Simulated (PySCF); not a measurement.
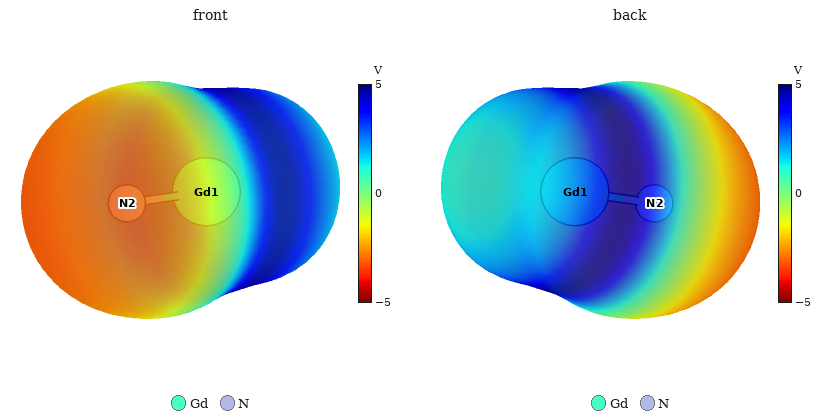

Figure 1: GdN (octet). The molecular electrostatic potential painted on the density surface at 0.002 e/bohr³, seen from the front and from behind; the colour scale runs from red (negative) to blue (positive).

These are results of PBE0/x2c-SVPall, spin-free X2C-1e, Gaussian nucleus, at a bond length of 1.756 Å in PySCF, not measurements.

Q: Where is the surface potential most negative and most positive?

A: The most negative region (about −3.2 V) lies over N2, the most positive (about +4.7 V) over Gd1. N2 is a likely acceptor of a hydrogen bond.
